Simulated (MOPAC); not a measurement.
## Geometry relaxation of CH₆BClN₂Si (part 1 of 2)

- system: CH₆BClN₂Si, SMILES NBN=C[SiH2]Cl
- method: AM1, closed shell, COSMO solvent acetone (MOPAC 23.2.5)

The geometry: force field.

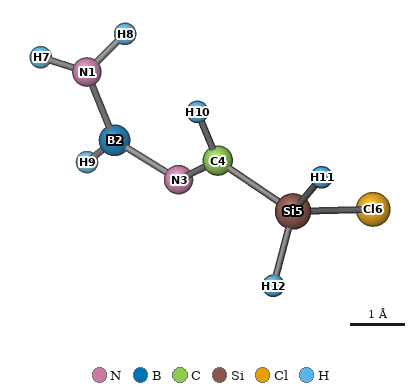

**Figure 1.** The input geometry (ball-and-stick view, seen at a tilt; atoms are numbered from 1 in the order of the input).

**Input (job.mop)**
```
AM1 GNORM=1 LBFGS EPS=20.5 CYCLES=200 AUX(PRECISION=9) THREADS=1
AM1 optimise

N     0.000000  0    0.000000  0    0.000000  0   0   0   0
B     1.549413  1    0.000000  0    0.000000  0   1   0   0
N     1.491959  1  119.380430  1    0.000000  0   2   1   0
C     1.352346  1  126.096630  1   -1.886670  1   3   2   1
Si    1.775685  1  122.692830  1  179.767340  1   4   3   2
Cl    2.118238  1  108.172110  1   63.291440  1   5   4   3
H     1.069602  1  102.467760  1 -177.949990  1   1   2   3
H     1.010921  1  107.626730  1  111.091630  1   1   7   2
H     1.193699  1  118.524840  1  177.130520  1   2   3   4
H     1.121548  1  114.987690  1    3.012710  1   4   3   2
H     1.458143  1  108.607900  1   -2.030480  1   5   4  10
H     1.444001  1  111.571620  1 -122.906930  1   5  11   4
```

Machine: 1 thread of Arm Neoverse N1, 16 GiB of memory available, shared host.

Launched with:
```bash
mopac job.mop
```

**What the program printed**
```
MOPAC v23.2.5
AM1 CALCULATION RESULTS

 *  AM1        - The AM1 Hamiltonian to be used
 *  EPS=20.5   - USE COSMO IMPLICIT SOLVATION MODEL
 *  LBFGS      - USE THE LBFGS GEOMETRY OPTIMIZER
 *  THREADS=1  - MULTI-THREADING NOT USED
 *  CYCLES=    - DO A MAXIMUM OF 200 STEPS
 *  GNORM      - EXIT WHEN GRADIENT NORM DROPS BELOW 1.000
 *  AUX        - OUTPUT AUXILIARY INFORMATION
AM1 GNORM=1 LBFGS EPS=20.5 CYCLES=200 AUX(PRECISION=9) THREADS=1
 AM1 optimise

  ATOM    CHEMICAL      BOND LENGTH      BOND ANGLE     TWIST ANGLE
 NUMBER    SYMBOL       (ANGSTROMS)      (DEGREES)       (DEGREES)
   (I)                     NA:I           NB:NA:I       NC:NB:NA:I       NA    NB    NC
     1       N          0.00000000       0.0000000       0.0000000        0     0     0
     2       B          1.54941300  *    0.0000000       0.0000000        1     0     0
     3       N          1.49195900  *  119.3804300  *    0.0000000        2     1     0
     4       C          1.35234600  *  126.0966300  *   -1.8866700  *     3     2     1
     5      Si          1.77568500  *  122.6928300  *  179.7673400  *     4     3     2
     6      Cl          2.11823800  *  108.1721100  *   63.2914400  *     5     4     3
     7       H          1.06960200  *  102.4677600  * -177.9499900  *     1     2     3
     8       H          1.01092100  *  107.6267300  *  111.0916300  *     1     7     2
     9       H          1.19369900  *  118.5248400  *  177.1305200  *     2     3     4
    10       H          1.12154800  *  114.9876900  *    3.0127100  *     4     3     2
    11       H          1.45814300  *  108.6079000  *   -2.0304800  *     5     4    10
    12       H          1.44400100  *  111.5716200  * -122.9069300  *     5    11     4

          CARTESIAN COORDINATES

    NO.       ATOM           X           Y           Z

     1         N          0.0000      0.0000      0.0000
     2         B          1.5494      0.0000      0.0000
     3         N          2.2814      1.3001      0.0000
     4         C          1.7206      2.5301     -0.0360
     5        Si          2.6818      4.0231     -0.0264
     6        Cl          3.8577      4.0630     -1.7879
     7         H         -0.2309     -1.0437      0.0374
     8         H         -0.2724      0.3414     -0.9117
     9         H          2.1835     -1.0112     -0.0180
    10         H          0.5993      2.5404     -0.0149
    11         H          1.7719      5.1624     -0.0375
    12         H          3.5706      4.0645      1.1109

           Empirical Formula: C H6 N2 B Si Cl  =    12 atoms

      MOLECULAR POINT GROUP   :   C1

      RHF CALCULATION, NO. OF DOUBLY OCCUPIED LEVELS = 17

          Geometry optimization using L-BFGS
 CYCLE:     1 TIME:   0.012 TIME LEFT:  2.00D  GRAD.:   178.852 HEAT: -43.80044
 CYCLE:     2 TIME:   0.008 TIME LEFT:  2.00D  GRAD.:   176.733 HEAT: -44.12217
 CYCLE:     3 TIME:   0.008 TIME LEFT:  2.00D  GRAD.:    85.320 HEAT: -57.77875
 CYCLE:     4 TIME:   0.008 TIME LEFT:  2.00D  GRAD.:   176.813 HEAT: -44.12373
 CYCLE:     5 TIME:   0.008 TIME LEFT:  2.00D  GRAD.:    85.441 HEAT: -57.77747
 CYCLE:     6 TIME:   0.008 TIME LEFT:  2.00D  GRAD.:    35.458 HEAT: -59.50873
 CYCLE:     7 TIME:   0.012 TIME LEFT:  2.00D  GRAD.:    35.363 HEAT: -60.58656
 CYCLE:     8 TIME:   0.008 TIME LEFT:  2.00D  GRAD.:    48.972 HEAT: -62.46461
 CYCLE:     9 TIME:   0.008 TIME LEFT:  2.00D  GRAD.:    51.715 HEAT: -65.13510
 CYCLE:    10 TIME:   0.008 TIME LEFT:  2.00D  GRAD.:    56.936 HEAT: -68.05313
 CYCLE:    11 TIME:   0.008 TIME LEFT:  2.00D  GRAD.:    58.004 HEAT: -68.75626
 CYCLE:    12 TIME:   0.012 TIME LEFT:  2.00D  GRAD.:    20.722 HEAT: -70.70890
 CYCLE:    13 TIME:   0.008 TIME LEFT:  2.00D  GRAD.:    17.120 HEAT: -71.35321
 CYCLE:    14 TIME:   0.008 TIME LEFT:  2.00D  GRAD.:    19.601 HEAT: -71.90217
 CYCLE:    15 TIME:   0.008 TIME LEFT:  2.00D  GRAD.:    19.483 HEAT: -72.99970
 CYCLE:    16 TIME:   0.012 TIME LEFT:  2.00D  GRAD.:    55.300 HEAT: -71.74616
 CYCLE:    17 TIME:   0.008 TIME LEFT:  2.00D  GRAD.:     6.628 HEAT: -73.39375
 CYCLE:    18 TIME:   0.008 TIME LEFT:  2.00D  GRAD.:     5.180 HEAT: -73.44057
 CYCLE:    19 TIME:   0.008 TIME LEFT:  2.00D  GRAD.:     5.281 HEAT: -73.59211
 CYCLE:    20 TIME:   0.008 TIME LEFT:  2.00D  GRAD.:    10.761 HEAT: -73.70211
 CYCLE:    21 TIME:   0.008 TIME LEFT:  2.00D  GRAD.:     8.856 HEAT: -73.84472
 CYCLE:    22 TIME:   0.008 TIME LEFT:  2.00D  GRAD.:    15.075 HEAT: -73.96933
 CYCLE:    23 TIME:   0.008 TIME LEFT:  2.00D  GRAD.:     6.215 HEAT: -74.06698
 CYCLE:    24 TIME:   0.008 TIME LEFT:  2.00D  GRAD.:     5.320 HEAT: -74.10473
 CYCLE:    25 TIME:   0.008 TIME LEFT:  2.00D  GRAD.:     4.466 HEAT: -74.18818
 CYCLE:    26 TIME:   0.008 TIME LEFT:  2.00D  GRAD.:     5.263 HEAT: -74.24788
 CYCLE:    27 TIME:   0.008 TIME LEFT:  2.00D  GRAD.:     6.986 HEAT: -74.22329
 CYCLE:    28 TIME:   0.008 TIME LEFT:  2.00D  GRAD.:     1.016 HEAT: -74.26711
 CYCLE:    29 TIME:   0.008 TIME LEFT:  2.00D  GRAD.:     0.857 HEAT: -74.26948

 -------------------------------------------------------------------------------
 AM1 GNORM=1 LBFGS EPS=20.5 CYCLES=200 AUX(PRECISION=9) THREADS=1
 AM1 optimise

     HERBERTS TEST WAS SATISFIED IN BFGS
     SCF FIELD WAS ACHIEVED

                              AM1 CALCULATION

          FINAL HEAT OF FORMATION =        -74.26948 KCAL/MOL =    -310.74351 KJ/MOL
          VAN DER WAALS AREA      =        156.71 SQUARE ANGSTROMS

          DIELECTRIC ENERGY       =         -0.38323 EV
          COSMO AREA              =        156.71 SQUARE ANGSTROMS
          COSMO VOLUME            =        148.58 CUBIC ANGSTROMS

          GRADIENT NORM           =          0.85703          =       0.24740 PER ATOM
          IONIZATION POTENTIAL    =          9.968863 EV
          HOMO LUMO ENERGIES (EV) =         -9.969 -0.562
          NO. OF FILLED LEVELS    =         17
          MOLECULAR WEIGHT        =        120.4203         POINT GROUP:  C1

          MOLECULAR DIMENSIONS (Angstroms)

            Atom       Atom       Distance
            H     7   Cl     6     6.71495
            H    11    H     9     4.25542
            H    12    H     8     2.59678

          SCF CALCULATIONS        =         31

          WALL-CLOCK TIME         =      0.258 SECONDS
          COMPUTATION TIME        =      0.219 SECONDS

  ATOM    CHEMICAL      BOND LENGTH      BOND ANGLE     TWIST ANGLE
 NUMBER    SYMBOL       (ANGSTROMS)      (DEGREES)       (DEGREES)
   (I)                     NA:I           NB:NA:I       NC:NB:NA:I       NA    NB    NC
     1       N          0.00000000       0.0000000       0.0000000        0     0     0
     2       B          1.34295689  *    0.0000000       0.0000000        1     0     0
     3       N          1.47278050  *  128.2003651  *    0.0000000        2     1     0
     4       C          1.27479865  *  124.6692384  *   -1.2428256  *     3     2     1
     5      Si          1.79701180  *  119.6487887  * -178.2989260  *     4     3     2
     6      Cl          2.10089534  *  110.2902179  *   59.4075141  *     5     4     3
     7       H          0.98599276  *  119.3579813  *  179.3079428  *     1     2     3
     8       H          0.98603122  *  116.9923300  *  179.8727662  *     1     7     2
     9       H          1.20577411  *  112.9644723  *  178.6202292  *     2     3     4
    10       H          1.11352330  *  124.1100410  *    1.6302392  *     4     3     2
    11       H          1.45879489  *  109.7705318  *   -1.6523859  *     5     4    10
    12       H          1.45967169  *  109.4329112  * -122.1241371  *     5    11     4

                             CARTESIAN COORDINATES

   1    N        0.000000000     0.000000000     0.000000000
   2    B        1.342956892     0.000000000     0.000000000
   3    N        2.253744096     1.157388907     0.000000000
   4    C        1.878449361     2.375480991    -0.022740729
   5   Si        3.109167888     3.684197501    -0.065687528
   6   Cl        4.319568727     3.490309067    -1.771881630
   7    H       -0.483397448    -0.859302560    -0.010379743
   8    H       -0.546371494     0.820775450     0.007963117
   9    H        1.924488854    -1.056269260    -0.002653566
  10    H        0.813567546     2.700976109    -0.019027718
  11    H        2.446899489     4.982498505    -0.128118392
  12    H        3.969525284     3.634049181     1.112409128

           Empirical Formula: C H6 N2 B Si Cl  =    12 atoms

      MOLECULAR POINT GROUP   :   C1

                  EIGENVALUES
 -36.73442 -36.43692 -33.79730 -24.26568 -19.94220 -17.99672 -16.85082 -16.33333
 -14.58483 -14.31147 -13.64979 -12.81934 -12.37672 -11.77165 -11.51259 -11.02205
  -9.96886  -0.56187   0.51452   1.15204   1.35297   1.56123   2.71023   3.48840
   4.18127   4.39186   5.08216   6.01297   7.12450   8.01888

              NET ATOMIC CHARGES AND DIPOLE CONTRIBUTIONS

  ATOM NO.   TYPE          CHARGE      No. of ELECS.   s-Pop       p-Pop
    1          N          -0.372110        5.3721     1.44471     3.92740
    2          B           0.098391        2.9016     1.16629     1.73532
    3          N          -0.254671        5.2547     1.70571     3.54896
    4          C          -0.341829        4.3418     1.32003     3.02180
    5         Si           1.082539        2.9175     0.81823     2.09923
    6         Cl          -0.364273        7.3643     1.98024     5.38403
    7          H           0.231911        0.7681     0.76809
    8          H           0.216409        0.7836     0.78359
    9          H          -0.009223        1.0092     1.00922
   10          H           0.103146        0.8969     0.89685
   11          H          -0.198061        1.1981     1.19806
   12          H          -0.192230        1.1922     1.19223
 DIPOLE           X         Y         Z       TOTAL
 POINT-CHG.    -3.379     0.919     1.878     3.974
 HYBRID        -1.770    -0.190    -0.111     1.784
 SUM           -5.149     0.730     1.767     5.493

          ATOMIC ORBITAL ELECTRON POPULATIONS

     Atom    s        px        py        pz
    1  N   1.44471   1.13633   1.12330   1.66778
    2  B   1.16629   0.65454   0.71252   0.36826
    3  N   1.70571   1.46104   1.03956   1.04836
    4  C   1.32003   1.08877   1.03112   0.90191
    5 Si   0.81823   0.68779   0.73244   0.67900
    6 Cl   1.98024   1.79546   1.97018   1.61839
    7  H   0.76809
    8  H   0.78359
    9  H   1.00922
   10  H   0.89685
   11  H   1.19806
   12  H   1.19223

 *                    *
 * JOB ENDED NORMALLY *
 *                    *

 TOTAL JOB TIME:             0.26 SECONDS

 == MOPAC DONE ==
```

**Trajectory as extended XYZ (Å, eV, eV/Å), 29 frames, from step=0 to step=28**
```
12
Properties=species:S:1:pos:R:3 step=0 energy=-1.89937
N     0.0000    0.0000    0.0000
B     1.5494    0.0000    0.0000
N     2.2814    1.3001    0.0000
C     1.7206    2.5301   -0.0360
Si    2.6818    4.0231   -0.0264
Cl    3.8577    4.0630   -1.7879
H    -0.2309   -1.0437    0.0374
H    -0.2724    0.3414   -0.9117
H     2.1835   -1.0112   -0.0180
H     0.5993    2.5404   -0.0149
H     1.7719    5.1624   -0.0375
H     3.5706    4.0645    1.1109
12
Properties=species:S:1:pos:R:3 step=1 energy=-1.91332
N     0.0000    0.0000    0.0000
B     1.5486    0.0000    0.0000
N     2.2805    1.2996    0.0000
C     1.7203    2.5285   -0.0360
Si    2.6817    4.0213   -0.0265
Cl    3.8575    4.0611   -1.7879
H    -0.2308   -1.0431    0.0373
H    -0.2724    0.3414   -0.9115
H     2.1826   -1.0113   -0.0179
H     0.5991    2.5389   -0.0150
H     1.7718    5.1607   -0.0377
H     3.5703    4.0627    1.1110
12
Properties=species:S:1:pos:R:3 step=2 energy=-2.50552
N     0.0000    0.0000    0.0000
B     1.4344    0.0000    0.0000
N     2.1824    1.2512    0.0000
C     1.6887    2.3968   -0.0427
Si    2.6870    3.8696   -0.0381
Cl    3.8709    3.8792   -1.7888
H    -0.2261   -0.9702    0.0258
H    -0.2708    0.3574   -0.8897
H     2.0476   -1.0286    0.0026
H     0.5728    2.4656   -0.0366
H     1.8081    5.0320   -0.0770
H     3.5643    3.9059    1.1188
12
Properties=species:S:1:pos:R:3 step=3 energy=-1.91339
N     0.0000    0.0000    0.0000
B     1.5486    0.0000    0.0000
N     2.2805    1.2996    0.0000
C     1.7203    2.5285   -0.0360
Si    2.6817    4.0213   -0.0265
Cl    3.8575    4.0611   -1.7879
H    -0.2308   -1.0431    0.0373
H    -0.2724    0.3414   -0.9115
H     2.1826   -1.0113   -0.0179
H     0.5991    2.5389   -0.0150
H     1.7718    5.1607   -0.0377
H     3.5703    4.0627    1.1110
12
Properties=species:S:1:pos:R:3 step=4 energy=-2.50547
N     0.0000    0.0000    0.0000
B     1.4344    0.0000    0.0000
N     2.1824    1.2511    0.0000
C     1.6889    2.3967   -0.0427
Si    2.6874    3.8695   -0.0381
Cl    3.8714    3.8788   -1.7888
H    -0.2261   -0.9702    0.0258
H    -0.2708    0.3574   -0.8897
H     2.0474   -1.0286    0.0026
H     0.5730    2.4657   -0.0368
H     1.8087    5.0320   -0.0772
H     3.5645    3.9057    1.1189
12
Properties=species:S:1:pos:R:3 step=5 energy=-2.58054
N     0.0000    0.0000    0.0000
B     1.4331    0.0000    0.0000
N     2.1941    1.2490    0.0000
C     1.7027    2.4240   -0.0465
Si    2.7175    3.8887   -0.0420
Cl    3.9059    3.8851   -1.7886
H    -0.2315   -0.9717    0.0226
H    -0.2734    0.3670   -0.8870
H     2.0412   -1.0333    0.0089
H     0.5877    2.5144   -0.0446
H     1.8513    5.0605   -0.0869
H     3.5915    3.9192    1.1189
12
Properties=species:S:1:pos:R:3 step=6 energy=-2.62728
N     0.0000    0.0000    0.0000
B     1.4167    0.0000    0.0000
N     2.2004    1.2376    0.0000
C     1.7282    2.4306   -0.0534
Si    2.7735    3.8782   -0.0495
Cl    3.9707    3.8489   -1.7873
H    -0.2405   -0.9650    0.0152
H    -0.2779    0.3866   -0.8787
H     2.0140   -1.0425    0.0231
H     0.6174    2.5623   -0.0607
H     1.9324    5.0676   -0.1082
H     3.6404    3.8994    1.1201
12
Properties=species:S:1:pos:R:3 step=7 energy=-2.70872
N     0.0000    0.0000    0.0000
B     1.3955    0.0000    0.0000
N     2.2355    1.2071    0.0000
C     1.8163    2.4265   -0.0724
Si    2.9355    3.8280   -0.0691
Cl    4.1572    3.7316   -1.7807
H    -0.2691   -0.9572   -0.0064
H    -0.2910    0.4441   -0.8513
H     1.9688   -1.0609    0.0639
H     0.7231    2.6577   -0.1053
H     2.1586    5.0583   -0.1626
H     3.7823    3.8280    1.1219
12
Properties=species:S:1:pos:R:3 step=8 energy=-2.82452
N     0.0000    0.0000    0.0000
B     1.3840    0.0000    0.0000
N     2.2929    1.1530    0.0000
C     1.9435    2.3920   -0.1071
Si    3.1591    3.7248   -0.1014
Cl    4.4255    3.5273   -1.7620
H    -0.3194   -0.9411   -0.0500
H    -0.3133    0.5488   -0.7771
H     1.9352   -1.0702    0.1406
H     0.8906    2.7546   -0.1855
H     2.4741    5.0038   -0.2498
H     3.9694    3.7062    1.1199
```
